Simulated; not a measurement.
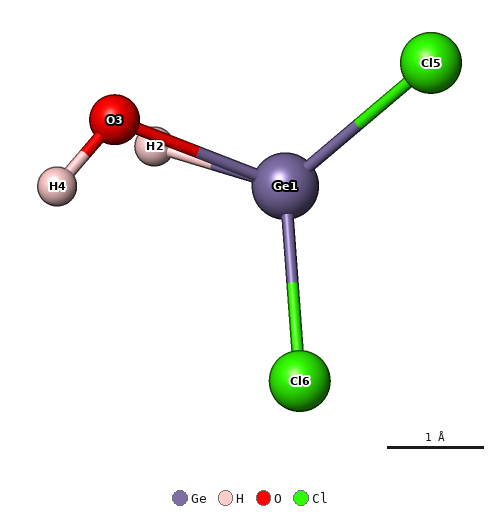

Figure 1. The input geometry (ball-and-stick view, seen at a tilt; atoms are numbered from 1 in the order of the input). Sticks mark near contacts. Bond lengths as drawn: Cl–Ge 2.22 to 2.23 Å, Ge–H 1.64 Å, Ge–O 2.01 Å and H–O 0.98 Å.

# Run report: GeH2Cl2O, molecular dynamics (part 1 of 4)

System: GeH2Cl2O.
Method: RKS BLYP/def2-SVPD.

It belongs to a series of runs on one base structure; here: dynamics from the highest image of the converged band. Figures and captions count atoms from 1; the log counts them from 0 in places.

## What the program printed
```
Engine: dft, x86_64-unknown-linux-gnu
Functional definition: BLYP
  parameter beta = 0.0042
  parameter a = 0.04918
  parameter b = 0.132
  parameter c = 0.2533
  parameter d = 0.349
  exchange = b88_x(beta = beta)
  correlation = lyp_c(a = a, b = b, c = c, d = d)
1274 factors; their error is unknown
mean field evaluation 1: about -83619.5292 eV, gradient 7.2e1 eV
mean field evaluation 2: about -83470.9213 eV, gradient 2.1e2 eV
mean field evaluation 4: about -83624.3136 eV, gradient 4.2e1 eV
mean field evaluation 8: about -83629.2345 eV, gradient 6.1e-1 eV
mean field evaluation 16: about -83629.1949 eV, gradient 2.4e-3 eV
mean field -83629.19494662 eV, -3073.3162283841 hartree, gradient 1.5e-5 eV, S^2 0.000000; 0 other end points of the search recorded, 0 dependent functions left out
the calculation of the forces begins
reference -83629.19528611 eV, -3073.3162408602 hartree; 38, 38 occupied and 93, 93 virtual orbitals, 1274 factors
md step     0: t =     0.00 fs  T =   100.0 K  F+E_penalty+E_count = -83629.19494662 eV  E_kin = 0.051704 eV  conserved = -83629.14324262 eV  (32 SCF iters)
these checks for a lower state are left out or cut short: starts, cluster_reference, orbital_swaps, neighbouring_geometries, increment
1274 factors; their error is unknown
mean field -83629.19458656 eV, -3073.3162151521 hartree, gradient 1.2e-5 eV, S^2 0.000000; 0 other end points of the search recorded, 0 dependent functions left out
the calculation of the forces begins
reference -83629.19492589 eV, -3073.3162276222 hartree; 38, 38 occupied and 93, 93 virtual orbitals, 1274 factors
md step     1: t =     0.50 fs  T =    99.3 K  F+E_penalty+E_count = -83629.19458656 eV  E_kin = 0.051346 eV  conserved = -83629.14324051 eV  (36 SCF iters)
[... from here on the SCF iterations and repeated set-up lines of each step are left out, up to the last step ...]
md step     2: t =     1.00 fs  T =    97.2 K  F+E_penalty+E_count = -83629.19349993 eV  E_kin = 0.050266 eV  conserved = -83629.14323437 eV  (36 SCF iters)
md step     3: t =     1.50 fs  T =    93.9 K  F+E_penalty+E_count = -83629.19178066 eV  E_kin = 0.048556 eV  conserved = -83629.14322512 eV  (36 SCF iters)
md step     4: t =     2.00 fs  T =    89.7 K  F+E_penalty+E_count = -83629.18957420 eV  E_kin = 0.046361 eV  conserved = -83629.14321354 eV  (35 SCF iters)
md step     5: t =     2.50 fs  T =    84.8 K  F+E_penalty+E_count = -83629.18706283 eV  E_kin = 0.043862 eV  conserved = -83629.14320064 eV  (36 SCF iters)
md step     6: t =     3.00 fs  T =    79.8 K  F+E_penalty+E_count = -83629.18444932 eV  E_kin = 0.041262 eV  conserved = -83629.14318768 eV  (36 SCF iters)
md step     7: t =     3.50 fs  T =    75.0 K  F+E_penalty+E_count = -83629.18193984 eV  E_kin = 0.038764 eV  conserved = -83629.14317546 eV  (36 SCF iters)
md step     8: t =     4.00 fs  T =    70.7 K  F+E_penalty+E_count = -83629.17972963 eV  E_kin = 0.036565 eV  conserved = -83629.14316486 eV  (36 SCF iters)
md step     9: t =     4.50 fs  T =    67.4 K  F+E_penalty+E_count = -83629.17799015 eV  E_kin = 0.034834 eV  conserved = -83629.14315619 eV  (36 SCF iters)
md step    10: t =     5.00 fs  T =    65.2 K  F+E_penalty+E_count = -83629.17686120 eV  E_kin = 0.033711 eV  conserved = -83629.14314970 eV  (35 SCF iters)
md step    11: t =     5.50 fs  T =    64.4 K  F+E_penalty+E_count = -83629.17644681 eV  E_kin = 0.033301 eV  conserved = -83629.14314539 eV  (36 SCF iters)
md step    12: t =     6.00 fs  T =    65.1 K  F+E_penalty+E_count = -83629.17681594 eV  E_kin = 0.033673 eV  conserved = -83629.14314285 eV  (36 SCF iters)
md step    13: t =     6.50 fs  T =    67.4 K  F+E_penalty+E_count = -83629.17800845 eV  E_kin = 0.034867 eV  conserved = -83629.14314153 eV  (35 SCF iters)
md step    14: t =     7.00 fs  T =    71.4 K  F+E_penalty+E_count = -83629.18004510 eV  E_kin = 0.036905 eV  conserved = -83629.14314045 eV  (36 SCF iters)
md step    15: t =     7.50 fs  T =    77.0 K  F+E_penalty+E_count = -83629.18294254 eV  E_kin = 0.039804 eV  conserved = -83629.14313840 eV  (35 SCF iters)
md step    16: t =     8.00 fs  T =    84.3 K  F+E_penalty+E_count = -83629.18673249 eV  E_kin = 0.043599 eV  conserved = -83629.14313379 eV  (34 SCF iters)
md step    17: t =     8.50 fs  T =    93.5 K  F+E_penalty+E_count = -83629.19148643 eV  E_kin = 0.048362 eV  conserved = -83629.14312491 eV  (35 SCF iters)
md step    18: t =     9.00 fs  T =   104.9 K  F+E_penalty+E_count = -83629.19734506 eV  E_kin = 0.054236 eV  conserved = -83629.14310931 eV  (33 SCF iters)
md step    19: t =     9.50 fs  T =   118.9 K  F+E_penalty+E_count = -83629.20455546 eV  E_kin = 0.061471 eV  conserved = -83629.14308427 eV  (35 SCF iters)
md step    20: t =    10.00 fs  T =   136.3 K  F+E_penalty+E_count = -83629.21351481 eV  E_kin = 0.070468 eV  conserved = -83629.14304649 eV  (34 SCF iters)
md step    21: t =    10.50 fs  T =   158.3 K  F+E_penalty+E_count = -83629.22482197 eV  E_kin = 0.081830 eV  conserved = -83629.14299231 eV  (33 SCF iters)
md step    22: t =    11.00 fs  T =   186.5 K  F+E_penalty+E_count = -83629.23933607 eV  E_kin = 0.096418 eV  conserved = -83629.14291772 eV  (35 SCF iters)
md step    23: t =    11.50 fs  T =   223.2 K  F+E_penalty+E_count = -83629.25824069 eV  E_kin = 0.115422 eV  conserved = -83629.14281877 eV  (35 SCF iters)
md step    24: t =    12.00 fs  T =   271.6 K  F+E_penalty+E_count = -83629.28310948 eV  E_kin = 0.140417 eV  conserved = -83629.14269266 eV  (35 SCF iters)
md step    25: t =    12.50 fs  T =   335.4 K  F+E_penalty+E_count = -83629.31596013 eV  E_kin = 0.173421 eV  conserved = -83629.14253946 eV  (35 SCF iters)
md step    26: t =    13.00 fs  T =   419.5 K  F+E_penalty+E_count = -83629.35926771 eV  E_kin = 0.216900 eV  conserved = -83629.14236757 eV  (33 SCF iters)
md step    27: t =    13.50 fs  T =   529.3 K  F+E_penalty+E_count = -83629.41586248 eV  E_kin = 0.273659 eV  conserved = -83629.14220395 eV  (33 SCF iters)
md step    28: t =    14.00 fs  T =   670.1 K  F+E_penalty+E_count = -83629.48856289 eV  E_kin = 0.346444 eV  conserved = -83629.14211886 eV  (32 SCF iters)
md step    29: t =    14.50 fs  T =   845.1 K  F+E_penalty+E_count = -83629.57922496 eV  E_kin = 0.436967 eV  conserved = -83629.14225834 eV  (32 SCF iters)
md step    30: t =    15.00 fs  T =  1051.8 K  F+E_penalty+E_count = -83629.68672851 eV  E_kin = 0.543843 eV  conserved = -83629.14288533 eV  (32 SCF iters)
md step    31: t =    15.50 fs  T =  1274.8 K  F+E_penalty+E_count = -83629.80345388 eV  E_kin = 0.659106 eV  conserved = -83629.14434827 eV  (32 SCF iters)
md step    32: t =    16.00 fs  T =  1477.9 K  F+E_penalty+E_count = -83629.91095159 eV  E_kin = 0.764159 eV  conserved = -83629.14679308 eV  (32 SCF iters)
md step    33: t =    16.50 fs  T =  1605.3 K  F+E_penalty+E_count = -83629.97936124 eV  E_kin = 0.829994 eV  conserved = -83629.14936743 eV  (31 SCF iters)
md step    34: t =    17.00 fs  T =  1609.3 K  F+E_penalty+E_count = -83629.98152314 eV  E_kin = 0.832083 eV  conserved = -83629.14944044 eV  (32 SCF iters)
md step    35: t =    17.50 fs  T =  1518.5 K  F+E_penalty+E_count = -83629.92955746 eV  E_kin = 0.785122 eV  conserved = -83629.14443566 eV  (32 SCF iters)
md step    36: t =    18.00 fs  T =  1480.1 K  F+E_penalty+E_count = -83629.90308220 eV  E_kin = 0.765280 eV  conserved = -83629.13780261 eV  (32 SCF iters)
md step    37: t =    18.50 fs  T =  1655.5 K  F+E_penalty+E_count = -83629.99429714 eV  E_kin = 0.855958 eV  conserved = -83629.13833919 eV  (32 SCF iters)
md step    38: t =    19.00 fs  T =  2026.9 K  F+E_penalty+E_count = -83630.19417359 eV  E_kin = 1.047988 eV  conserved = -83629.14618597 eV  (32 SCF iters)
md step    39: t =    19.50 fs  T =  2398.2 K  F+E_penalty+E_count = -83630.39231052 eV  E_kin = 1.239956 eV  conserved = -83629.15235480 eV  (30 SCF iters)
md step    40: t =    20.00 fs  T =  2595.0 K  F+E_penalty+E_count = -83630.49461180 eV  E_kin = 1.341744 eV  conserved = -83629.15286818 eV  (32 SCF iters)
md step    41: t =    20.50 fs  T =  2580.9 K  F+E_penalty+E_count = -83630.48456135 eV  E_kin = 1.334438 eV  conserved = -83629.15012318 eV  (32 SCF iters)
md step    42: t =    21.00 fs  T =  2416.6 K  F+E_penalty+E_count = -83630.39641959 eV  E_kin = 1.249464 eV  conserved = -83629.14695512 eV  (32 SCF iters)
md step    43: t =    21.50 fs  T =  2186.1 K  F+E_penalty+E_count = -83630.27486851 eV  E_kin = 1.130320 eV  conserved = -83629.14454818 eV  (32 SCF iters)
md step    44: t =    22.00 fs  T =  1958.6 K  F+E_penalty+E_count = -83630.15567835 eV  E_kin = 1.012663 eV  conserved = -83629.14301561 eV  (32 SCF iters)
md step    45: t =    22.50 fs  T =  1780.0 K  F+E_penalty+E_count = -83630.06244232 eV  E_kin = 0.920311 eV  conserved = -83629.14213172 eV  (34 SCF iters)
md step    46: t =    23.00 fs  T =  1677.8 K  F+E_penalty+E_count = -83630.00916862 eV  E_kin = 0.867507 eV  conserved = -83629.14166178 eV  (32 SCF iters)
md step    47: t =    23.50 fs  T =  1667.2 K  F+E_penalty+E_count = -83630.00348460 eV  E_kin = 0.862026 eV  conserved = -83629.14145891 eV  (32 SCF iters)
md step    48: t =    24.00 fs  T =  1754.7 K  F+E_penalty+E_count = -83630.04872065 eV  E_kin = 0.907238 eV  conserved = -83629.14148293 eV  (32 SCF iters)
md step    49: t =    24.50 fs  T =  1939.3 K  F+E_penalty+E_count = -83630.14447289 eV  E_kin = 1.002671 eV  conserved = -83629.14180226 eV  (32 SCF iters)
md step    50: t =    25.00 fs  T =  2210.6 K  F+E_penalty+E_count = -83630.28556290 eV  E_kin = 1.142959 eV  conserved = -83629.14260393 eV  (32 SCF iters)
md step    51: t =    25.50 fs  T =  2543.5 K  F+E_penalty+E_count = -83630.45929872 eV  E_kin = 1.315104 eV  conserved = -83629.14419472 eV  (32 SCF iters)
md step    52: t =    26.00 fs  T =  2890.1 K  F+E_penalty+E_count = -83630.64120297 eV  E_kin = 1.494290 eV  conserved = -83629.14691312 eV  (32 SCF iters)
md step    53: t =    26.50 fs  T =  3172.3 K  F+E_penalty+E_count = -83630.79095082 eV  E_kin = 1.640225 eV  conserved = -83629.15072559 eV  (32 SCF iters)
md step    54: t =    27.00 fs  T =  3289.9 K  F+E_penalty+E_count = -83630.85519181 eV  E_kin = 1.701027 eV  conserved = -83629.15416463 eV  (33 SCF iters)
md step    55: t =    27.50 fs  T =  3170.1 K  F+E_penalty+E_count = -83630.79234667 eV  E_kin = 1.639086 eV  conserved = -83629.15326022 eV  (32 SCF iters)
md step    56: t =    28.00 fs  T =  2871.6 K  F+E_penalty+E_count = -83630.62931121 eV  E_kin = 1.484748 eV  conserved = -83629.14456360 eV  (32 SCF iters)
md step    57: t =    28.50 fs  T =  2637.4 K  F+E_penalty+E_count = -83630.49828782 eV  E_kin = 1.363665 eV  conserved = -83629.13462263 eV  (32 SCF iters)
md step    58: t =    29.00 fs  T =  2707.8 K  F+E_penalty+E_count = -83630.53662052 eV  E_kin = 1.400038 eV  conserved = -83629.13658205 eV  (30 SCF iters)
md step    59: t =    29.50 fs  T =  3037.4 K  F+E_penalty+E_count = -83630.71789875 eV  E_kin = 1.570472 eV  conserved = -83629.14742697 eV  (31 SCF iters)
md step    60: t =    30.00 fs  T =  3356.2 K  F+E_penalty+E_count = -83630.88912787 eV  E_kin = 1.735285 eV  conserved = -83629.15384274 eV  (32 SCF iters)
md step    61: t =    30.50 fs  T =  3469.2 K  F+E_penalty+E_count = -83630.94669642 eV  E_kin = 1.793701 eV  conserved = -83629.15299571 eV  (32 SCF iters)
md step    62: t =    31.00 fs  T =  3366.0 K  F+E_penalty+E_count = -83630.88959038 eV  E_kin = 1.740360 eV  conserved = -83629.14922999 eV  (32 SCF iters)
md step    63: t =    31.50 fs  T =  3134.1 K  F+E_penalty+E_count = -83630.76622819 eV  E_kin = 1.620471 eV  conserved = -83629.14575760 eV  (31 SCF iters)
md step    64: t =    32.00 fs  T =  2868.0 K  F+E_penalty+E_count = -83630.62635581 eV  E_kin = 1.482896 eV  conserved = -83629.14345971 eV  (31 SCF iters)
md step    65: t =    32.50 fs  T =  2635.5 K  F+E_penalty+E_count = -83630.50480159 eV  E_kin = 1.362639 eV  conserved = -83629.14216228 eV  (32 SCF iters)
md step    66: t =    33.00 fs  T =  2476.7 K  F+E_penalty+E_count = -83630.42208199 eV  E_kin = 1.280578 eV  conserved = -83629.14150394 eV  (32 SCF iters)
md step    67: t =    33.50 fs  T =  2413.3 K  F+E_penalty+E_count = -83630.38899317 eV  E_kin = 1.247767 eV  conserved = -83629.14122578 eV  (32 SCF iters)
md step    68: t =    34.00 fs  T =  2454.3 K  F+E_penalty+E_count = -83630.41021080 eV  E_kin = 1.268984 eV  conserved = -83629.14122648 eV  (32 SCF iters)
md step    69: t =    34.50 fs  T =  2599.7 K  F+E_penalty+E_count = -83630.48572396 eV  E_kin = 1.344163 eV  conserved = -83629.14156077 eV  (31 SCF iters)
md step    70: t =    35.00 fs  T =  2838.4 K  F+E_penalty+E_count = -83630.61002066 eV  E_kin = 1.467585 eV  conserved = -83629.14243578 eV  (31 SCF iters)
md step    71: t =    35.50 fs  T =  3142.7 K  F+E_penalty+E_count = -83630.76910527 eV  E_kin = 1.624908 eV  conserved = -83629.14419744 eV  (31 SCF iters)
md step    72: t =    36.00 fs  T =  3459.2 K  F+E_penalty+E_count = -83630.93577210 eV  E_kin = 1.788564 eV  conserved = -83629.14720771 eV  (31 SCF iters)
md step    73: t =    36.50 fs  T =  3702.2 K  F+E_penalty+E_count = -83631.06550589 eV  E_kin = 1.914170 eV  conserved = -83629.15133613 eV  (32 SCF iters)
md step    74: t =    37.00 fs  T =  3764.7 K  F+E_penalty+E_count = -83631.10125445 eV  E_kin = 1.946509 eV  conserved = -83629.15474503 eV  (32 SCF iters)
md step    75: t =    37.50 fs  T =  3580.1 K  F+E_penalty+E_count = -83631.00402692 eV  E_kin = 1.851056 eV  conserved = -83629.15297048 eV  (32 SCF iters)
md step    76: t =    38.00 fs  T =  3234.4 K  F+E_penalty+E_count = -83630.81549516 eV  E_kin = 1.672313 eV  conserved = -83629.14318207 eV  (32 SCF iters)
md step    77: t =    38.50 fs  T =  2997.2 K  F+E_penalty+E_count = -83630.68377324 eV  E_kin = 1.549692 eV  conserved = -83629.13408147 eV  (31 SCF iters)
md step    78: t =    39.00 fs  T =  3088.9 K  F+E_penalty+E_count = -83630.73524697 eV  E_kin = 1.597077 eV  conserved = -83629.13816977 eV  (31 SCF iters)
md step    79: t =    39.50 fs  T =  3414.4 K  F+E_penalty+E_count = -83630.91455778 eV  E_kin = 1.765379 eV  conserved = -83629.14917839 eV  (32 SCF iters)
md step    80: t =    40.00 fs  T =  3690.7 K  F+E_penalty+E_count = -83631.06256365 eV  E_kin = 1.908265 eV  conserved = -83629.15429835 eV  (32 SCF iters)
md step    81: t =    40.50 fs  T =  3747.9 K  F+E_penalty+E_count = -83631.09045479 eV  E_kin = 1.937825 eV  conserved = -83629.15262978 eV  (32 SCF iters)
md step    82: t =    41.00 fs  T =  3596.6 K  F+E_penalty+E_count = -83631.00836776 eV  E_kin = 1.859583 eV  conserved = -83629.14878430 eV  (32 SCF iters)
md step    83: t =    41.50 fs  T =  3328.1 K  F+E_penalty+E_count = -83630.86626620 eV  E_kin = 1.720757 eV  conserved = -83629.14550876 eV  (33 SCF iters)
md step    84: t =    42.00 fs  T =  3032.5 K  F+E_penalty+E_count = -83630.71131222 eV  E_kin = 1.567936 eV  conserved = -83629.14337613 eV  (32 SCF iters)
md step    85: t =    42.50 fs  T =  2773.2 K  F+E_penalty+E_count = -83630.57600178 eV  E_kin = 1.433862 eV  conserved = -83629.14213988 eV  (33 SCF iters)
md step    86: t =    43.00 fs  T =  2588.8 K  F+E_penalty+E_count = -83630.47997862 eV  E_kin = 1.338505 eV  conserved = -83629.14147344 eV  (32 SCF iters)
md step    87: t =    43.50 fs  T =  2500.8 K  F+E_penalty+E_count = -83630.43416848 eV  E_kin = 1.292991 eV  conserved = -83629.14117741 eV  (33 SCF iters)
md step    88: t =    44.00 fs  T =  2518.8 K  F+E_penalty+E_count = -83630.44350765 eV  E_kin = 1.302312 eV  conserved = -83629.14119600 eV  (33 SCF iters)
md step    89: t =    44.50 fs  T =  2642.1 K  F+E_penalty+E_count = -83630.50769077 eV  E_kin = 1.366086 eV  conserved = -83629.14160472 eV  (33 SCF iters)
md step    90: t =    45.00 fs  T =  2857.5 K  F+E_penalty+E_count = -83630.62003920 eV  E_kin = 1.477431 eV  conserved = -83629.14260828 eV  (33 SCF iters)
md step    91: t =    45.50 fs  T =  3133.3 K  F+E_penalty+E_count = -83630.76458468 eV  E_kin = 1.620057 eV  conserved = -83629.14452794 eV  (32 SCF iters)
md step    92: t =    46.00 fs  T =  3412.0 K  F+E_penalty+E_count = -83630.91180961 eV  E_kin = 1.764139 eV  conserved = -83629.14767044 eV  (31 SCF iters)
md step    93: t =    46.50 fs  T =  3604.7 K  F+E_penalty+E_count = -83631.01555796 eV  E_kin = 1.863761 eV  conserved = -83629.15179718 eV  (32 SCF iters)
md step    94: t =    47.00 fs  T =  3606.6 K  F+E_penalty+E_count = -83631.01965546 eV  E_kin = 1.864746 eV  conserved = -83629.15490903 eV  (32 SCF iters)
md step    95: t =    47.50 fs  T =  3362.4 K  F+E_penalty+E_count = -83630.89097418 eV  E_kin = 1.738486 eV  conserved = -83629.15248791 eV  (32 SCF iters)
md step    96: t =    48.00 fs  T =  2978.4 K  F+E_penalty+E_count = -83630.68215580 eV  E_kin = 1.539935 eV  conserved = -83629.14222103 eV  (32 SCF iters)
md step    97: t =    48.50 fs  T =  2737.5 K  F+E_penalty+E_count = -83630.54904758 eV  E_kin = 1.415394 eV  conserved = -83629.13365309 eV  (32 SCF iters)
md step    98: t =    49.00 fs  T =  2847.5 K  F+E_penalty+E_count = -83630.61101617 eV  E_kin = 1.472286 eV  conserved = -83629.13873060 eV  (33 SCF iters)
md step    99: t =    49.50 fs  T =  3187.2 K  F+E_penalty+E_count = -83630.79786102 eV  E_kin = 1.647889 eV  conserved = -83629.14997219 eV  (32 SCF iters)
md step   100: t =    50.00 fs  T =  3461.0 K  F+E_penalty+E_count = -83630.94425280 eV  E_kin = 1.789465 eV  conserved = -83629.15478801 eV  (33 SCF iters)
md step   101: t =    50.50 fs  T =  3502.3 K  F+E_penalty+E_count = -83630.96365713 eV  E_kin = 1.810825 eV  conserved = -83629.15283222 eV  (33 SCF iters)
md step   102: t =    51.00 fs  T =  3328.6 K  F+E_penalty+E_count = -83630.86979656 eV  E_kin = 1.720994 eV  conserved = -83629.14880267 eV  (33 SCF iters)
md step   103: t =    51.50 fs  T =  3036.4 K  F+E_penalty+E_count = -83630.71535434 eV  E_kin = 1.569964 eV  conserved = -83629.14539009 eV  (33 SCF iters)
md step   104: t =    52.00 fs  T =  2720.3 K  F+E_penalty+E_count = -83630.54965323 eV  E_kin = 1.406504 eV  conserved = -83629.14314925 eV  (33 SCF iters)
md step   105: t =    52.50 fs  T =  2446.8 K  F+E_penalty+E_count = -83630.40691983 eV  E_kin = 1.265078 eV  conserved = -83629.14184185 eV  (33 SCF iters)
md step   106: t =    53.00 fs  T =  2256.6 K  F+E_penalty+E_count = -83630.30791698 eV  E_kin = 1.166764 eV  conserved = -83629.14115343 eV  (33 SCF iters)
md step   107: t =    53.50 fs  T =  2171.9 K  F+E_penalty+E_count = -83630.26387037 eV  E_kin = 1.122976 eV  conserved = -83629.14089445 eV  (32 SCF iters)
md step   108: t =    54.00 fs  T =  2201.0 K  F+E_penalty+E_count = -83630.27902336 eV  E_kin = 1.137997 eV  conserved = -83629.14102681 eV  (33 SCF iters)
md step   109: t =    54.50 fs  T =  2339.2 K  F+E_penalty+E_count = -83630.35111869 eV  E_kin = 1.209455 eV  conserved = -83629.14166344 eV  (33 SCF iters)
md step   110: t =    55.00 fs  T =  2565.9 K  F+E_penalty+E_count = -83630.46975111 eV  E_kin = 1.326678 eV  conserved = -83629.14307292 eV  (33 SCF iters)
md step   111: t =    55.50 fs  T =  2837.3 K  F+E_penalty+E_count = -83630.61264931 eV  E_kin = 1.467008 eV  conserved = -83629.14564147 eV  (33 SCF iters)
md step   112: t =    56.00 fs  T =  3077.7 K  F+E_penalty+E_count = -83630.74087216 eV  E_kin = 1.591270 eV  conserved = -83629.14960208 eV  (33 SCF iters)
```

The BLYP/def2-SVPD dynamics run behind this (6 atoms in its input) needed 1.8 min of wall time on 4 threads of AMD EPYC 9R45 (Zen 5), with a peak memory of 0.22 GiB. Command: `dft run input.yaml --threads 4 --pin off --max-ram 5120MiB --backend cpu --events-out ev --progress --plain --runs-dir out`. The host was shared, and the program was a development build.
